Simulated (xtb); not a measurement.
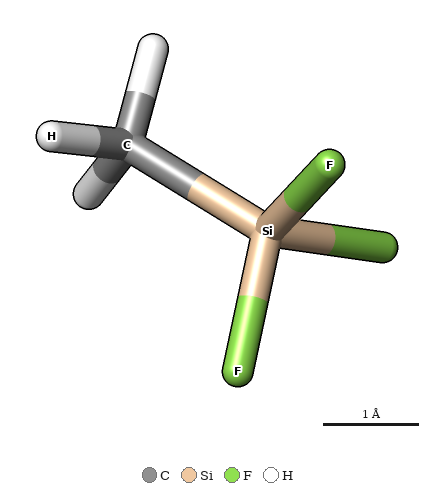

**Figure 1.** The input geometry (stick view, seen at an oblique angle).

Energy and gradient calculation, with input and output: CH₃F₃Si

CH₃F₃Si, SMILES C[Si](F)(F)F, computed with GFN2-xTB (xtb 6.7.1 later snapshot).

The geometry was optimised with GFN2-xTB.

### Input (struc.xyz)
```
8
CH3F3Si
C     -0.84020200    -0.19021600     0.54675700
Si     0.70286400     0.14149800    -0.45648600
F      2.01933200    -0.52425300     0.12924000
F      0.63461200    -0.38178500    -1.95345200
F      1.07323400     1.67847800    -0.59759000
H     -1.04838100    -1.25518600     0.61039900
H     -0.73975000     0.18599300     1.56161000
H     -1.70970800     0.28847100     0.10362100
```

### File .CHRG
```
0
```

### File .UHF
```
0
```

Command:
```bash
xtb --grad --acc 0.0001 --gfn 2 -- struc.xyz > out.txt
```

### The program's output
```
* xtb version 6.7.1
   ID    Z sym.   atoms
    1    6 C      1
    2   14 Si     2
    3    9 F      3-5
    4    1 H      6-8

           -------------------------------------------------
          |                Calculation Setup                |
           -------------------------------------------------

          program call               : xtb --grad --acc 0.0001 --gfn 2 -- struc.xyz
          coordinate file            : struc.xyz
          omp threads                :                     1

           -------------------------------------------------
          |                 G F N 2 - x T B                 |
           -------------------------------------------------

      * Hamiltonian:
        H0-scaling (s, p, d)           1.850000    2.230000    2.230000
        zeta-weighting                 0.500000
      * Dispersion:
        s8                             2.700000
        a1                             0.520000
        a2                             5.000000
        s9                             5.000000
      * Repulsion:
        kExp                           1.500000    1.000000
        rExp                           1.000000
      * Coulomb:
        alpha                          2.000000
        third order                    shell-resolved
        anisotropic                    true
        a3                             3.000000
        a5                             4.000000
        cn-shift                       1.200000
        cn-exp                         4.000000
        max-rad                        5.000000

          ...................................................
          :                      SETUP                      :
          :.................................................:
          :  # basis functions                  29          :
          :  # atomic orbitals                  28          :
          :  # shells                           14          :
          :  # electrons                        32          :
          :  max. iterations                   250          :
          :  Hamiltonian                  GFN2-xTB          :
          :  restarted?                      false          :
          :  GBSA solvation                  false          :
          :  PC potential                    false          :
          :  electronic temp.          300.0000000     K    :
          :  accuracy                    0.0001000          :
          :  -> integral cutoff          0.6500000E+02      :
          :  -> integral neglect         0.1000000E-11      :
          :  -> SCF convergence          0.1000000E-09 Eh   :
          :  -> wf. convergence          0.1000000E-07 e    :
          :  Broyden damping             0.4000000          :
          :  net charge                          0          :
          :  unpaired electrons                  0          :
          ...................................................

 iter      E             dE          RMSdq      gap      omega  full diag
   1    -19.8152904 -0.198153E+02  0.585E+00    9.84       0.0  T
   2    -19.8775451 -0.622547E-01  0.324E+00    8.44       1.0  T
   3    -19.8808958 -0.335074E-02  0.145E+00    8.88       1.0  T
   4    -19.8847991 -0.390323E-02  0.683E-01    8.35       1.0  T
   5    -19.8850770 -0.277919E-03  0.442E-01    8.70       1.0  T
   6    -19.8863654 -0.128840E-02  0.958E-02    8.53       1.0  T
   7    -19.8861396  0.225759E-03  0.179E-01    8.48       1.0  T
   8    -19.8863648 -0.225200E-03  0.176E-02    8.54       2.0  T
   9    -19.8863653 -0.424170E-06  0.165E-02    8.54       2.1  T
  10    -19.8863665 -0.122155E-05  0.675E-03    8.54       5.2  T
  11    -19.8863667 -0.259858E-06  0.422E-04    8.54      83.8  T
  12    -19.8863667 -0.679961E-09  0.804E-05    8.54     439.5  T
  13    -19.8863667 -0.335625E-10  0.135E-05    8.54    2626.4  T
  14    -19.8863667 -0.877520E-12  0.146E-06    8.54   24190.7  T
  15    -19.8863667  0.390799E-13  0.388E-08    8.54  100000.0  T
  16    -19.8863667 -0.319744E-13  0.328E-08    8.54  100000.0  T

   *** convergence criteria satisfied after 16 iterations ***

         #    Occupation            Energy/Eh            Energy/eV
      -------------------------------------------------------------
         1        2.0000           -0.9320360             -25.3620
       ...           ...                  ...                  ...
        10        2.0000           -0.5339207             -14.5287
        11        2.0000           -0.5239783             -14.2582
        12        2.0000           -0.5239781             -14.2582
        13        2.0000           -0.5234645             -14.2442
        14        2.0000           -0.4998782             -13.6024
        15        2.0000           -0.4998781             -13.6024
        16        2.0000           -0.4706802             -12.8079 (HOMO)
        17                         -0.1567723              -4.2660 (LUMO)
        18                         -0.1567709              -4.2660
        19                         -0.1065197              -2.8985
        20                          0.0243420               0.6624
        21                          0.0243437               0.6624
       ...                                ...                  ...
        28                          0.9869649              26.8567
      -------------------------------------------------------------
                  HL-Gap            0.3139079 Eh            8.5419 eV
             Fermi-level           -0.3137263 Eh           -8.5369 eV

 SCC (total)                   0 d,  0 h,  0 min,  0.004 sec
 SCC setup                      ...        0 min,  0.000 sec (  1.486%)
 Dispersion                     ...        0 min,  0.000 sec (  0.613%)
 classical contributions        ...        0 min,  0.000 sec (  0.133%)
 integral evaluation            ...        0 min,  0.001 sec ( 13.066%)
 iterations                     ...        0 min,  0.002 sec ( 62.484%)
 molecular gradient             ...        0 min,  0.001 sec ( 20.870%)
 printout                       ...        0 min,  0.000 sec (  1.133%)

         :::::::::::::::::::::::::::::::::::::::::::::::::::::
         ::                     SUMMARY                     ::
         :::::::::::::::::::::::::::::::::::::::::::::::::::::
         :: total energy             -19.777672308643 Eh    ::
         :: gradient norm              0.000036269361 Eh/a0 ::
         :: HOMO-LUMO gap              8.541867702850 eV    ::
         ::.................................................::
         :: SCC energy               -19.886365367562 Eh    ::
         :: -> isotropic ES            0.051663474931 Eh    ::
         :: -> anisotropic ES         -0.000364322271 Eh    ::
         :: -> anisotropic XC         -0.001255910660 Eh    ::
         :: -> dispersion             -0.003738176317 Eh    ::
         :: repulsion energy           0.108693058918 Eh    ::
         :: add. restraining           0.000000000000 Eh    ::
         :: total charge              -0.000000000000 e     ::
         :::::::::::::::::::::::::::::::::::::::::::::::::::::

           -------------------------------------------------
          |                Property Printout                |
           -------------------------------------------------

    * Orbital Energies and Occupations

         #    Occupation            Energy/Eh            Energy/eV
      -------------------------------------------------------------
         1        2.0000           -0.9320360             -25.3620
       ...           ...                  ...                  ...
         4        2.0000           -0.6599427             -17.9580
         5        2.0000           -0.5976574             -16.2631
         6        2.0000           -0.5566972             -15.1485
         7        2.0000           -0.5566970             -15.1485
         8        2.0000           -0.5485501             -14.9268
         9        2.0000           -0.5339209             -14.5287
        10        2.0000           -0.5339207             -14.5287
        11        2.0000           -0.5239783             -14.2582
        12        2.0000           -0.5239781             -14.2582
        13        2.0000           -0.5234645             -14.2442
        14        2.0000           -0.4998782             -13.6024
        15        2.0000           -0.4998781             -13.6024
        16        2.0000           -0.4706802             -12.8079 (HOMO)
        17                         -0.1567723              -4.2660 (LUMO)
        18                         -0.1567709              -4.2660
        19                         -0.1065197              -2.8985
        20                          0.0243420               0.6624
        21                          0.0243437               0.6624
        22                          0.1499396               4.0801
        23                          0.2060299               5.6064
        24                          0.2060310               5.6064
        25                          0.2831521               7.7050
        26                          0.5765788              15.6895
        27                          0.9869615              26.8566
        28                          0.9869649              26.8567
      -------------------------------------------------------------
                  HL-Gap            0.3139079 Eh            8.5419 eV
             Fermi-level           -0.3137263 Eh           -8.5369 eV

     #   Z          covCN         q      C6AA      α(0)
     1   6          3.653    -0.203    24.863     7.160
     2  14          2.994     0.703   160.014    27.598
     3   9          0.705    -0.235    11.612     4.024
     4   9          0.705    -0.235    11.612     4.024
     5   9          0.705    -0.235    11.612     4.024
     6   1          0.925     0.068     2.107     2.270
     7   1          0.925     0.068     2.107     2.270
     8   1          0.925     0.068     2.107     2.270

 Mol. C6AA /au·bohr⁶  :        981.161418
 Mol. C8AA /au·bohr⁸  :      34628.801633
 Mol. α(0) /au        :         53.639478

Wiberg/Mayer (AO) data.
largest (>0.10) Wiberg bond orders for each atom

 ---------------------------------------------------------------------------
     #   Z sym  total        # sym  WBO       # sym  WBO       # sym  WBO
 ---------------------------------------------------------------------------
     1   6      3.988 --     6      0.977     7      0.977     8      0.977
                             2      0.930
     2  14      4.283 --     3      1.103     4      1.103     5      1.103
                             1      0.930
     3   9      1.230 --     2      1.103
     4   9      1.230 --     2      1.103
     5   9      1.230 --     2      1.103
     6   1      0.995 --     1      0.977
     7   1      0.995 --     1      0.977
     8   1      0.995 --     1      0.977
 ---------------------------------------------------------------------------

Topologies differ in total number of bonds
Writing topology from bond orders to xtbtopo.mol

molecular dipole:
                 x           y           z       tot (Debye)
 q only:       -0.848      -0.182       0.551
   full:       -1.040      -0.224       0.676       3.203
molecular quadrupole (traceless):
                xx          xy          yy          xz          yz          zz
 q only:       -0.483      -0.179       0.422       0.609       0.116       0.061
  q+dip:       -0.373      -0.127       0.328       0.468       0.082       0.046
   full:       -0.542      -0.198       0.475       0.683       0.128       0.068

           -------------------------------------------------
          | TOTAL ENERGY              -19.777672308643 Eh   |
          | GRADIENT NORM               0.000036269361 Eh/α |
          | HOMO-LUMO GAP               8.541867702850 eV   |
           -------------------------------------------------

------------------------------------------------------------------------
------------------------------------------------------------------------
 total:
 *  cpu-time:     0 d,  0 h,  0 min,  0.010 sec
 * ratio c/w:     0.999 speedup
 SCF:
 *  cpu-time:     0 d,  0 h,  0 min,  0.004 sec
 * ratio c/w:     1.000 speedup
```

### Standard error
```
normal termination of xtb
```

### Summary

- outcome: converged
- electrons treated: 32
- total energy: −19.777672 hartree
- dispersion energy: −0.003738 hartree
- basis functions: 29
- largest force: 0.001 eV/Å
- HOMO: −12.81 eV
- LUMO: −4.27 eV
- dipole moment: 3.20 D
- hardware: 1 thread of Arm Neoverse V2, 24 GiB of memory available, shared host
- peak memory: 0.072 GiB
